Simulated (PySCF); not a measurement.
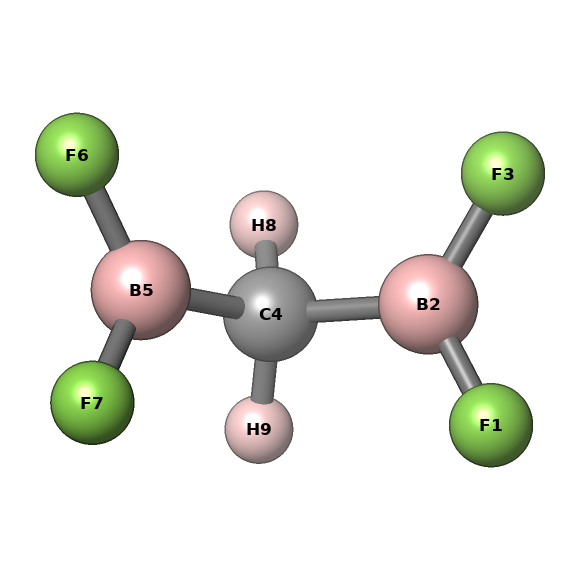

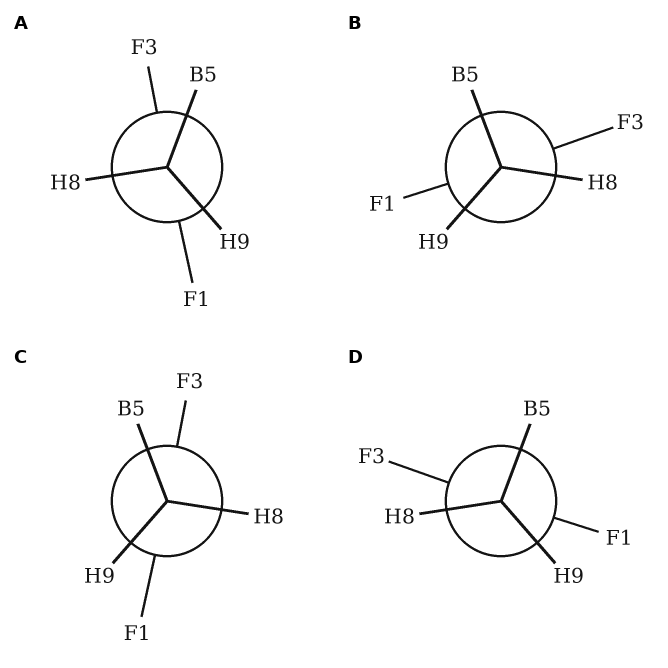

Depth is shown by fading: the farther an atom, the more it takes the colour of the background. Bonds that would overlap in a projection are set slightly apart. The computed structure is the end point of a PBE0-D3(BJ)/def2-SVP optimisation. No frequency run is at hand to confirm it as a minimum.

> Which Newman projection shows the view along C4–B2, with C4 in front?

D. The torsion angle B5–C4–B2–F1 is 87°, about perpendicular.

Timing: the PBE0-D3(BJ)/def2-SVP geometry optimisation behind this (9 atoms in its input) needed 34 s of wall time on one thread of Arm Neoverse V2, with a peak memory of 0.45 GiB. The host was shared with other jobs.
